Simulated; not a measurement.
**Lu3NbF: one candidate of a structure search**

Where does this trial cell of Lu3NbF go when cell and atoms are let free?

Program: an electronic-structure code. Level of theory: DFT PBE, scalar-relativistic, plane waves, PAW. These are calculated values, not measurements.

1 further run of the same task is left out (set aside as unsound or not needed).

### Step 1. Starting point

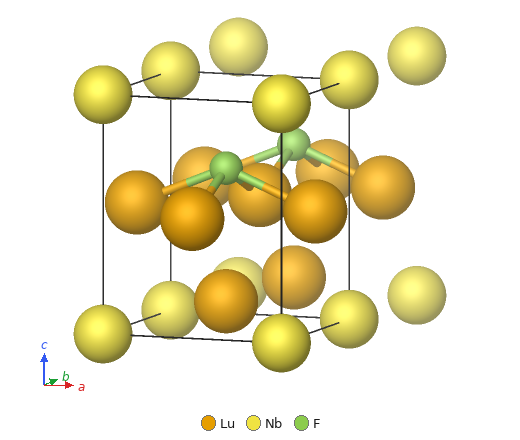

Start, viewed slightly off an axis; lutetium amber, niobium yellow, fluorine green. 1×2×1 cells are drawn. Atoms on the faces are drawn again on the opposite ones.

As a file:

```cif
data_structure
_symmetry_space_group_name_H-M 'P4mm'
_symmetry_Int_Tables_number 99
_cell_length_a 4.1970
_cell_length_b 4.1970
_cell_length_c 5.3107
_cell_angle_alpha 90.000
_cell_angle_beta 90.000
_cell_angle_gamma 90.000
_cell_volume 93.55
loop_
_atom_site_label
_atom_site_type_symbol
_atom_site_symmetry_multiplicity
_atom_site_Wyckoff_symbol
_atom_site_fract_x
_atom_site_fract_y
_atom_site_fract_z
_atom_site_occupancy
Lu1 Lu 1 b 0.50000 0.50000 0.10590 1
Lu2 Lu 2 c 0.00000 0.50000 0.50000 1
Nb1 Nb 1 a 0.00000 0.00000 0.00000 1
F1 F 1 b 0.50000 0.50000 0.66200 1
```

A structure generator made this guess: species swapped into a database cell of NdBPt3 (P4mm, No. 99), with Nb on the Nd sites, F on the B sites and Lu on the Pt sites. Lengths come from tabulated atomic sizes and are only a guess.

### Step 2. The guess as it stands, on a coarse mesh

Input file input.yaml:

```yaml
crystal:
  lattice:
    - [4.19700206, 0.0, 0.0]
    - [0.0, 4.19700206, 0.0]
    - [0.0, 0.0, 5.31069642]
  atoms:
    - { symbol: Lu, position: [0.5, 0.5, 0.1059] }
    - { symbol: Lu, position: [0.0, 0.5, 0.5] }
    - { symbol: Lu, position: [0.5, 0.0, 0.5] }
    - { symbol: Nb, position: [0.0, 0.0, 0.0] }
    - { symbol: F, position: [0.5, 0.5, 0.662] }
basis:
  ecutwfc: 420
kpoints:
  mp_grid: { grid: [4, 4, 4] }
hamiltonian:
  xc: pbe
scf:
  occupations: { method: gaussian, width: 0.1 }
  lower_state_search: "off"
output:
  forces: true
  stress: true
  eigenvalues: true
```

On the command line:

```bash
> dft run input.yaml --threads 1 --pin off --max-ram 2560MiB --backend cpu --events-out ev --progress --plain --runs-dir out
```

The program printed, cut to the lines that bear on the results:

```text
Warning: RAYON_NUM_THREADS=1 ignored (pool sized by the plan → 1); use --threads N
[...]
Pseudopotentials: kind: paw
Pseudopotential: Lu, paw, valence charge 25, recommended cutoff 420 eV (normal), Lu.paw
Pseudopotential: Nb, paw, valence charge 13, recommended cutoff 420 eV (normal), Nb.paw
Pseudopotential: F, paw, valence charge 7, recommended cutoff 420 eV (normal), F.paw
Functional definition: PBE
[...]
Crystal: 5 atoms, lattice volume = 93.547 Å³
Basis set: ecut = 420 eV, 1805 PW (Γ), exchange–correlation on 60×60×72 points (8 copies of the dense FFT grid, shifted against one another)
Bands: 57, of which v1, the nominal top of the filled ones, is band 48 counted from 1 (47 counted from 0)
Symmetry: 8 space group operations
Space group: P4mm (ITA 99), of the structure as read, at distance tolerance 4.5e-5 Å
k-points: 18 of 64 (time reversal used)
[...]
SCF iter   1: F=—  HF=-49555.672195 eV  |F-HF|=—  |Δ(HF+E_count)|=         —  Δρ=1.05e-2  dr2=1.48e-1  ethr=1.77e-3  ⟨swp⟩=6.9  Hψ=4635  notcnv=0
[...]
SCF iter  10: F=-49555.637369 eV  HF=-49555.637369 eV  |F-HF|=5.05e-8  |Δ(HF+E_count)|=   1.13e-8  Δρ=6.24e-6  dr2=4.20e-8  ethr=1.05e-10  ⟨swp⟩=14.8  Hψ=7303  notcnv=0
[...]
SCF converged after 10 iterations
Free energy (F): -49555.637369 eV
[...]
E sigma→0 (E₀):  -49555.628197 eV
Entropy (-TS):   -0.018345 eV (-3.669 meV/atom)
Fermi energy:    17.418037 eV
[...]
--- Forces (eV/Å), atoms counted from 1 ---
  atom   1  Lu     0.00000000     0.00000000    -3.96742869
  atom   2  Lu     0.00000000     0.00000000     1.32815524
  atom   3  Lu    -0.00000000     0.00000000     1.32815524
  atom   4  Nb    -0.00000000     0.00000000     1.73880706
  atom   5  F     -0.00000000     0.00000000    -0.42750484
[...]
--- Stress (GPa, compression-positive) ---
       21.953279       0.000000       0.000000
        0.000000      21.953279       0.000000
        0.000000       0.000000       6.412102
  P = ⅓ Tr σ = 16.7729 GPa (167.729 kbar)
--- Band table (eV; the first three rows and the last of 18) ---
[...]
```

It took 23 s on 1 thread of Intel Xeon at 2.50GHz (Skylake/Cascade Lake), shared host; peak memory 0.4 GiB.

The probe gives pressure 16.8 GPa, largest force 3.97 eV/Å, gap on this mesh none (metal). A guess like this is first relaxed loosely on the coarse mesh.

### Step 3. A loose first relaxation

input.yaml, as its differences from that of step 2:

```diff
@@ -24 +24,6 @@
   eigenvalues: true
+relax:
+  adjacent_minimum: "off"
+  f_tol: 0.04
+  max_steps: 70
+  cell: { stress_tol: 0.4 }
```

On the command line:

```bash
> dft run input.yaml --threads 1 --pin off --max-ram 2560MiB --backend cpu --events-out ev --progress --plain --runs-dir out
```

The program printed:

```text
Warning: RAYON_NUM_THREADS=1 ignored (pool sized by the plan → 1); use --threads N
Engine: dft, x86_64-unknown-linux-gnu
[... 5 set-up lines as earlier in the session ...]
  parameter kappa = 0.804
  parameter beta = 0.06672455060314922
  exchange = pbe_x(kappa = kappa, mu = beta*pi^2/3)
  correlation = pbe_c(beta = beta)
Crystal: 5 atoms, lattice volume = 93.547 Å³
Basis set: ecut = 420 eV, 1805 PW (Γ), exchange–correlation on 60×60×72 points (8 copies of the dense FFT grid, shifted against one another)
Bands: 57, of which v1, the nominal top of the filled ones, is band 48 counted from 1 (47 counted from 0)
[... 2 set-up lines as earlier in the session ...]
k-points: 18 of 64 (time reversal used)
Non-local potential: Lu, projectors of the file, l = 0: 3, l = 1: 2, l = 2: 2, l = 3: 3
Non-local potential: Nb, projectors of the file, l = 0: 3, l = 1: 2, l = 2: 2, l = 3: 1
Non-local potential: F, projectors of the file, l = 0: 2, l = 1: 2, l = 2: 1
PAW form: soft (Blöchl's): semilocal exchange-correlation on the pseudo side does not see the compensation charge
PAW one-centre angular grid: Lu, 590 points (default); XC on 64 Gauss nodes
PAW one-centre angular grid: Nb, 590 points (default); XC on 64 Gauss nodes
PAW one-centre angular grid: F, 110 points (default); XC on 64 Gauss nodes
Initial density: superposition of atomic densities (neutral atoms: chi_scale 0, normalization atom), corrected by the library's trained network
Initial wavefunctions: pseudopotential atomic-orbital guess
Functional: x = pbe(κ = 0.804, μ = 0.2195149727645171), c = pbe(β = 0.06672455060314922)
SCF iter   1: F=—  HF=-49555.672195 eV  |F-HF|=—  |Δ(HF+E_count)|=         —  Δρ=1.05e-2  dr2=1.48e-1  ethr=1.77e-3  ⟨swp⟩=6.9  Hψ=4635  notcnv=0
preconditioner: auto → Kerker (q_TF=auto, 2.735 Å⁻¹)  [metal: Δε(μ)=0.063 eV  Ē_g=13.536 eV  σ=0.100 eV  W_gap=0.34  n_scr=28 (ndim 8)  ℏωp=35.8 eV  f_vac=0.000  D(μ)=3.27/eV (n_scr^D=28)]
SCF iter   2: F=—  HF=-49555.649166 eV  |F-HF|=—  |Δ(HF+E_count)|=   2.30e-2  Δρ=6.28e-3  dr2=6.20e-2  ethr=1.56e-4  ⟨swp⟩=2.7  Hψ=2032  notcnv=0  defer=7
SCF iter   3: F=—  HF=-49555.651874 eV  |F-HF|=—  |Δ(HF+E_count)|=   2.71e-3  Δρ=3.68e-3  dr2=1.16e-2  ethr=6.52e-5  ⟨swp⟩=3.8  Hψ=2451  notcnv=0  defer=7
SCF iter   4: F=—  HF=-49555.637834 eV  |F-HF|=—  |Δ(HF+E_count)|=   1.40e-2  Δρ=1.55e-3  dr2=2.43e-3  ethr=1.22e-5  ⟨swp⟩=3.0  Hψ=2695  notcnv=0  defer=40
SCF iter   5: F=—  HF=-49555.637318 eV  |F-HF|=—  |Δ(HF+E_count)|=   5.16e-4  Δρ=4.42e-4  dr2=3.19e-4  ethr=2.55e-6  ⟨swp⟩=2.0  Hψ=1793  notcnv=0  defer=40
SCF iter   6: F=—  HF=-49555.637294 eV  |F-HF|=—  |Δ(HF+E_count)|=   2.41e-5  Δρ=3.45e-4  dr2=1.06e-4  ethr=3.36e-7  ⟨swp⟩=3.0  Hψ=2144  notcnv=0  defer=40
SCF iter   7: F=—  HF=-49555.637222 eV  |F-HF|=—  |Δ(HF+E_count)|=   7.14e-5  Δρ=1.73e-4  dr2=3.19e-5  ethr=1.12e-7  ⟨swp⟩=3.0  Hψ=2442  notcnv=0  defer=40
SCF iter   8: F=—  HF=-49555.637371 eV  |F-HF|=—  |Δ(HF+E_count)|=   1.48e-4  Δρ=7.15e-5  dr2=4.91e-6  ethr=3.36e-8  ⟨swp⟩=2.8  Hψ=1858  notcnv=0  defer=40
SCF iter   9: F=—  HF=-49555.637369 eV  |F-HF|=—  |Δ(HF+E_count)|=   1.18e-6  Δρ=1.79e-5  dr2=3.90e-7  ethr=5.17e-9  ⟨swp⟩=2.0  Hψ=1825  notcnv=0  defer=40
SCF iter  10: F=-49555.637369 eV  HF=-49555.637369 eV  |F-HF|=5.05e-8  |Δ(HF+E_count)|=   1.20e-8  Δρ=6.24e-6  dr2=4.20e-8  ethr=1.05e-10  ⟨swp⟩=14.8  Hψ=7300  notcnv=0
SCF 1 converged in 10 iterations: F = -49555.637369 eV  dr2 = 4.20e-8
relax step   1: F+E_penalty+E_count = -49555.63736926 eV  Δ(F+E_penalty+E_count) = +0.000e0 eV  max|allowed force component| = 3.967e0 eV/Å  Δτ_max = 0.0000 Å  P = +16.773 GPa  Ω = 93.547 Å³  (10 SCF iters, dr2 threshold 1.00e-7 eV, accepted)
[... from here on, the SCF cycles and remarks between the steps are left out ...]
relax step   2: F+E_penalty+E_count = -49557.13157934 eV  Δ(F+E_penalty+E_count) = -1.494e0 eV  max|allowed force component| = 1.501e0 eV/Å  Δτ_max = 0.1950 Å  P = +7.422 GPa  Ω = 100.966 Å³  energy of the carried Pulay correction = -8.141e-3 eV  (11 SCF iters, dr2 threshold 5.00e-7 eV, accepted)
relax step   3: F+E_penalty+E_count = -49557.84107663 eV  Δ(F+E_penalty+E_count) = -7.095e-1 eV  max|allowed force component| = 1.449e0 eV/Å  Δτ_max = 0.0909 Å  P = +2.634 GPa  Ω = 105.577 Å³  energy of the carried Pulay correction = -1.290e-2 eV  (10 SCF iters, dr2 threshold 5.00e-7 eV, accepted)
relax step   4: F+E_penalty+E_count = -49558.20776239 eV  Δ(F+E_penalty+E_count) = -3.667e-1 eV  max|allowed force component| = 1.229e0 eV/Å  Δτ_max = 0.1898 Å  P = +0.067 GPa  Ω = 107.971 Å³  energy of the carried Pulay correction = -1.528e-2 eV  (10 SCF iters, dr2 threshold 5.00e-7 eV, accepted)
relax step   5: F+E_penalty+E_count = -49558.27088977 eV  Δ(F+E_penalty+E_count) = -6.313e-2 eV  max|allowed force component| = 7.329e-1 eV/Å  Δτ_max = 0.0463 Å  P = -0.219 GPa  Ω = 108.128 Å³  energy of the carried Pulay correction = -1.544e-2 eV  (9 SCF iters, dr2 threshold 5.00e-7 eV, accepted)
relax step   6: F+E_penalty+E_count = -49558.31816916 eV  Δ(F+E_penalty+E_count) = -4.728e-2 eV  max|allowed force component| = 9.817e-2 eV/Å  Δτ_max = 0.2000 Å  P = +1.142 GPa  Ω = 103.756 Å³  energy of the carried Pulay correction = -1.104e-2 eV  (10 SCF iters, dr2 threshold 5.00e-7 eV, accepted)
relax step   7: F+E_penalty+E_count = -49558.32482590 eV  Δ(F+E_penalty+E_count) = -6.657e-3 eV  max|allowed force component| = 3.558e-2 eV/Å  Δτ_max = 0.0414 Å  P = -0.488 GPa  Ω = 106.182 Å³  energy of the carried Pulay correction = -1.350e-2 eV  (10 SCF iters, dr2 threshold 5.00e-7 eV, accepted)
relax step   8: F+E_penalty+E_count = -49558.32430368 eV  Δ(F+E_penalty+E_count) = +5.222e-4 eV  max|allowed force component| = 5.137e-2 eV/Å  Δτ_max = 0.0750 Å  P = +0.059 GPa  Ω = 106.729 Å³  energy of the carried Pulay correction = -1.405e-2 eV  (10 SCF iters, dr2 threshold 5.00e-7 eV, accepted)
relax step   9: F+E_penalty+E_count = -49558.32734102 eV  Δ(F+E_penalty+E_count) = -3.037e-3 eV  max|allowed force component| = 1.954e-2 eV/Å  Δτ_max = 0.0397 Å  P = -0.102 GPa  Ω = 106.216 Å³  energy of the carried Pulay correction = -1.354e-2 eV  (10 SCF iters, dr2 threshold 1.65e-7 eV, accepted)
relax step  10: F+E_penalty+E_count = -49558.40869884 eV  Δ(F+E_penalty+E_count) = -8.136e-2 eV  max|allowed force component| = 2.261e-2 eV/Å  Δτ_max = 0.0000 Å  P = +0.836 GPa  Ω = 106.216 Å³  stress off target by 1.26e0 GPa  SCF on the basis re-selected at this cell (its energy is not comparable with the rows above)  (9 SCF iters)
relax step  11: F+E_penalty+E_count = -49558.41363336 eV  Δ(F+E_penalty+E_count) = -4.935e-3 eV  max|allowed force component| = 2.605e-1 eV/Å  Δτ_max = 0.0698 Å  P = +0.380 GPa  Ω = 106.186 Å³  energy of the carried Pulay correction = +5.770e-5 eV  (9 SCF iters, dr2 threshold 5.00e-7 eV, accepted)
relax step  12: F+E_penalty+E_count = -49558.41718637 eV  Δ(F+E_penalty+E_count) = -3.553e-3 eV  max|allowed force component| = 4.863e-2 eV/Å  Δτ_max = 0.0266 Å  P = +0.138 GPa  Ω = 106.596 Å³  energy of the carried Pulay correction = -3.452e-4 eV  (8 SCF iters, dr2 threshold 5.00e-7 eV, accepted)
relax step  13: F+E_penalty+E_count = -49558.41782931 eV  Δ(F+E_penalty+E_count) = -6.429e-4 eV  max|allowed force component| = 9.512e-3 eV/Å  Δτ_max = 0.0274 Å  P = +0.016 GPa  Ω = 106.627 Å³  energy of the carried Pulay correction = -3.759e-4 eV  (9 SCF iters, dr2 threshold 1.48e-7 eV, accepted)
relax step  14: F+E_penalty+E_count = -49558.41008433 eV  Δ(F+E_penalty+E_count) = +7.745e-3 eV  max|allowed force component| = 1.649e-1 eV/Å  Δτ_max = 0.1197 Å  P = +0.574 GPa  Ω = 106.126 Å³  energy of the carried Pulay correction = +1.253e-4 eV  (13 SCF iters, rejected (line search))
relax step  15: F+E_penalty+E_count = -49558.41801425 eV  Δ(F+E_penalty+E_count) = -1.849e-4 eV  max|allowed force component| = 6.176e-3 eV/Å  Δτ_max = 0.0096 Å  P = -0.064 GPa  Ω = 106.705 Å³  energy of the carried Pulay correction = -4.512e-4 eV  (13 SCF iters, accepted)
relax step  16: F+E_penalty+E_count = -49558.41487288 eV  Δ(F+E_penalty+E_count) = +3.141e-3 eV  max|allowed force component| = 7.152e-2 eV/Å  Δτ_max = 0.0740 Å  P = -0.074 GPa  Ω = 106.822 Å³  energy of the carried Pulay correction = -5.589e-4 eV  (13 SCF iters, rejected (line search))
relax step  17: F+E_penalty+E_count = -49558.41829453 eV  Δ(F+E_penalty+E_count) = -2.803e-4 eV  max|allowed force component| = 8.639e-3 eV/Å  Δτ_max = 0.0104 Å  P = -0.064 GPa  Ω = 106.674 Å³  energy of the carried Pulay correction = -4.194e-4 eV  (12 SCF iters, accepted)
relax step  18: F+E_penalty+E_count = -49558.41773273 eV  Δ(F+E_penalty+E_count) = +5.618e-4 eV  max|allowed force component| = 3.116e-2 eV/Å  Δτ_max = 0.0403 Å  P = +0.021 GPa  Ω = 106.578 Å³  energy of the carried Pulay correction = -3.184e-4 eV  (12 SCF iters, accepted)
relax step  19: F+E_penalty+E_count = -49558.41910221 eV  Δ(F+E_penalty+E_count) = -1.369e-3 eV  max|allowed force component| = 3.149e-2 eV/Å  Δτ_max = 0.0000 Å  P = +0.032 GPa  Ω = 106.578 Å³  stress off target by 2.00e-1 GPa  SCF on the basis re-selected at this cell (its energy is not comparable with the rows above)  (6 SCF iters)
basis re-selected at this cell: Δ(F+E_penalty+E_count) = -1.369e-3 eV, ΔP = +0.011 GPa vs the last step (what re-selecting the basis moved, of the pressure what is left beyond the Pulay correction that the steps carried, after the strain that the cell walked since its last selection, with what the two solves' SCF thresholds leave and, on support functions, any second-order correction that the steps lacked; it is no measure of the basis error at this ecutwfc). The dense FFT grid was sized anew with the basis: this SCF ran on 32×32×32 points, the steps before it on 32×32×36, so part of this shift can come from that change (see relax.cell in the input reference). This SCF's stress stands 2.00e-1 GPa from its target on what of the cell is left free (relax.cell.stress_tol is 4.00e-1 GPa) and its largest allowed force component is 3.15e-2 eV/Å (relax.f_tol is 4.00e-2 eV/Å): within both
SCF converged after 6 iterations
Free energy (F): -49558.419102 eV
Harris-Foulkes:  -49558.419102 eV  (|F-HF|=2.40e-10)
Internal energy: -49558.386707 eV  (E = F + TS)
E sigma→0 (E₀):  -49558.402904 eV
Entropy (-TS):   -0.032395 eV (-6.479 meV/atom)
Fermi energy:    15.191495 eV
--- Per-component energies (eV) ---
  E_band       = -17.936303
  E_kinetic    = 1856.526577
  E_local      = -21605.916500  (includes V_loc(G=0)·N_el)
  E_nonlocal   = 1924.634927
  E_hartree    = 9006.874623
  E_xc         = -908.969732
  E_vxc        = -1088.963498  (∫ρ·V_xc dr)
  E_paw        = -25397.530608  (= ΣΔE_a)
  E_vpaw       = 882.029671  (= ΣTr[D̂ρ^β])
  E_aug_tail   = 0.002243  (compensation charges beyond the density's cutoff)
  E_ewald      = -14434.008237
  E_smearing   = -0.032395  (= −TS)
  E_closure    = 0.000000  (closes the sum)
  Σ components = -49558.419102   (vs F -49558.419102, Δ=0.00e0)
--- Forces (eV/Å), atoms counted from 1 ---
  atom   1  Lu    -0.00000000    -0.00000000    -0.03148921
  atom   2  Lu    -0.00000000    -0.00000000    -0.00659329
  atom   3  Lu     0.00000000     0.00000000    -0.00659329
  atom   4  Nb     0.00000000     0.00000000     0.02576548
  atom   5  F      0.00000000    -0.00000000     0.01889728
  max |Σ_I F_I| component: 1.30e-5 eV/Å
--- Stress (GPa, compression-positive) ---
       -0.051665       0.000000      -0.000000
        0.000000      -0.051665       0.000000
       -0.000000       0.000000       0.199907
  P = ⅓ Tr σ = 0.0322 GPa (0.322 kbar)
--- Band table (eV; the first three rows and the last of 18) ---
  k-point 0: bands = ["-41.1043", "-41.0574", "-41.0545", "-39.4487", "-15.4902", "-15.4902", "-15.4886", "-12.9009", "-12.2168", "-12.2140", "-12.2140", "-11.6224", "-11.6224", "-11.6217", "-11.5861", "-11.5861", "-11.5859", "5.8754", "5.8754", "5.8780", "9.6903", "10.1086", "10.1235", "10.1242", "10.1242", "10.1269", "10.1290", "10.1290", "10.1797", "10.1809", "10.1809", "10.2068", "10.2094", "10.2097", "10.2097", "10.2122", "10.2230", "10.2230", "10.2234", "10.2554", "10.2554", "10.2569", "12.8645", "12.8711", "13.6251", "13.6347", "13.6347", "16.4981", "16.4981", "16.5217", "16.5248", "17.9491", "17.9491", "17.9693", "18.5498", "18.6047", "20.3699"]
[... 3 lines left out ...]
--- Relaxed structure (17 steps of the walk, 15 accepted, 2 SCFs on fresh bases) ---
  F+E_penalty+E_count = -49558.41910221 eV   max|allowed force component| = 3.149e-2 eV/Å   (the final SCF, on the basis selected at the relaxed cell)
  cell:  # Å, volume = 106.5776 Å³
    - [4.745637411368308, -1.4244909945401137e-33, -1.1351412612741531e-32]
    - [-1.4244909945401137e-33, 4.745637411368307, 0.0]
    - [-1.4363563672977874e-32, 0.0, 4.732351886250381]
  atoms:
    - { symbol: Lu, position: [0.49999999999999994, 0.5000000000000001, 0.05366068344822715] }
    - { symbol: Lu, position: [-4.460120822476436e-34, 0.5000000000000001, 0.5578685840109066] }
    - { symbol: Lu, position: [0.49999999999999994, 5.0683279792444134e-67, 0.5578685840109066] }
    - { symbol: Nb, position: [1.220340107685057e-34, 0.0, 0.048585970757792606] }
    - { symbol: F, position: [0.49999999999999994, 0.5000000000000001, 0.5499161777721665] }
```

Run time: 9.5 min. Hardware: 1 thread of Intel Xeon at 2.50GHz (Skylake/Cascade Lake), shared host; peak memory 0.44 GiB.

Relaxation path:

```
step  E - E(step 1) (eV/cell)  largest force component (eV/Å)  pressure (GPa)  volume (Å³)
   1                   0.0000                          3.9675           16.77        93.55
   2                  -1.4942                          1.5014            7.42       100.97
   3                  -2.2037                          1.4493            2.63       105.58
   4                  -2.5704                          1.2286            0.07       107.97
   5                  -2.6335                          0.7329           -0.22       108.13
   6                  -2.6808                          0.0982            1.14       103.76
   7                  -2.6875                          0.0356           -0.49       106.18
   8                  -2.6869                          0.0514            0.06       106.73
   9                  -2.6900                          0.0195           -0.10       106.22
  10                  -2.7713                          0.0226            0.84       106.22
  11                  -2.7763                          0.2605            0.38       106.19
  12                  -2.7798                          0.0486            0.14       106.60
  13                  -2.7805                          0.0095            0.02       106.63
  14                  -2.7727                          0.1649            0.57       106.13
  15                  -2.7806                          0.0062           -0.06       106.70
  16                  -2.7775                          0.0715           -0.07       106.82
  17                  -2.7809                          0.0086           -0.06       106.67
  18                  -2.7804                          0.0312            0.02       106.58
  19                  -2.7817                          0.0315            0.03       106.58
```

Step 1 is the start. Steps 10, 19 each repeat the geometry before them on a plane-wave basis chosen anew, so the energy can jump there without any move. Steps 14, 16 were tried and not accepted.

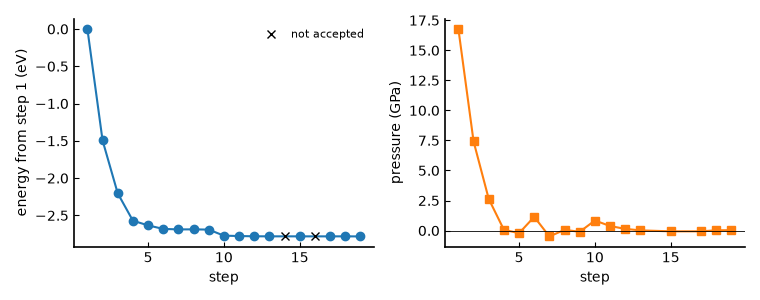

Energy and pressure along the relaxation.

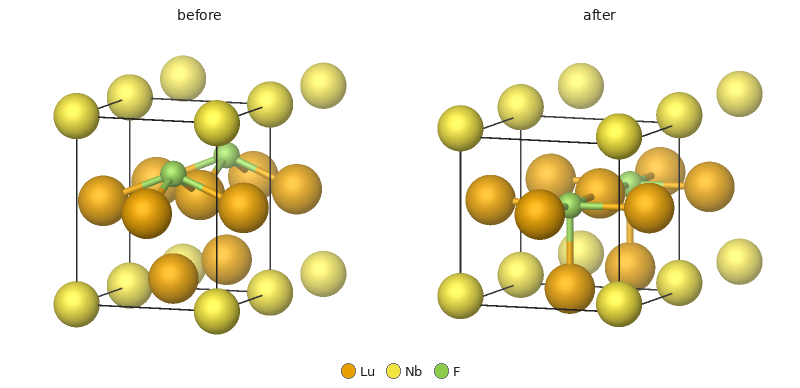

The structure before (left) and after (right) the relaxation, drawn at the same scale.

|  | before | after | change |
| --- | --- | --- | --- |
| a (Å) | 4.197 | 4.746 | +13.1 % |
| b (Å) | 4.197 | 4.746 | +13.1 % |
| c (Å) | 5.311 | 4.732 | -10.9 % |
| volume (Å³/atom) | 18.71 | 21.32 | +13.9 % |
| shortest distance (Å) | 2.268 | 2.348 | +3.5 % |
| space group (0.01 Å) | P4mm | P4mm | same |

Forces and stress were held to the start's 8 operations: a distortion of lower symmetry was not tested.

(Continued in part 2 of 2.)
